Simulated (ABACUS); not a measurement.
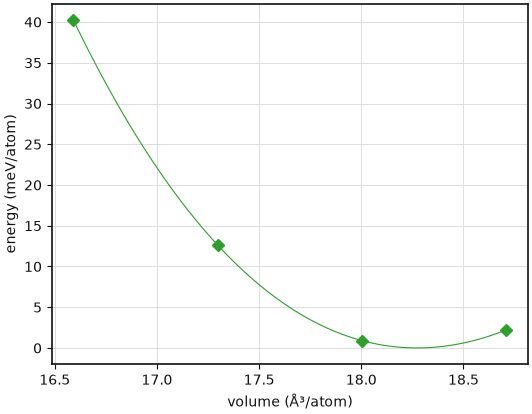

Plotted: energy against volume for HPbNO₄, space group P1 (No. 1) (cell built by us, not taken from a database).

Structure:
```cif
data_structure
_symmetry_space_group_name_H-M 'P 1'
_symmetry_Int_Tables_number 1
_cell_length_a 3.8578
_cell_length_b 5.5352
_cell_length_c 6.0554
_cell_angle_alpha 106.621
_cell_angle_beta 93.975
_cell_angle_gamma 90.445
_cell_volume 123.55
loop_
_atom_site_label
_atom_site_type_symbol
_atom_site_fract_x
_atom_site_fract_y
_atom_site_fract_z
_atom_site_occupancy
H1 H 0.10913 0.65718 0.54463 1
Pb1 Pb 0.61029 0.52127 0.15100 1
N1 N 0.91580 0.96263 0.95867 1
O1 O 0.01384 0.13639 0.88084 1
O2 O 0.72398 0.01057 0.12858 1
O3 O 0.00389 0.73732 0.87043 1
O4 O 0.11927 0.59324 0.37651 1
```

Calculation (ABACUS 3.10.1): DFT in plane waves or numerical atomic orbitals with pseudopotentials, spinors without magnetism; energies at scaled volumes of the given cell, shape and fractions fixed, counted from the fit's minimum, third-order Birch-Murnaghan fit. Level: PBE, spin-orbit coupling, no spin polarisation.

- k mesh: 4×3×3
- occupations: Fermi–Dirac
- smearing width: 0.05 eV
- potentials: PseudoDojo NC FR 0.4 PBE stringent
- wave cutoff: 1361 eV
- density cutoff: 5442 eV
- program settings: basis DZP

From this curve and the settings, what does the calculation give for the pressure at the same points?

The pressure falls from 8.33 GPa at volume 16.59 Å³/atom to −1.59 GPa at 18.71 Å³/atom, and changes sign near 18.29 Å³/atom.

```
volume (Å³/atom)  pressure (GPa)
           16.59            8.33
           17.30            4.34
           18.00            1.08
           18.71           -1.59
```

Note: home made orbitals; shape and atomic fractions are frozen while scaling, which makes layered, chain and framework solids too stiff.

Run times: 5 timed runs behind this (PBE equation of state with spin-orbit coupling; inputs of 7 atoms) took 36 s to 2.5 min of wall time each (median 38 s), on 4 MPI ranks of Intel Xeon Platinum 8375C (Ice Lake). Launch command: `OMP_NUM_THREADS=1 mpirun -np 4 abacus > log`. The hosts were shared with other jobs, which can slow a run.
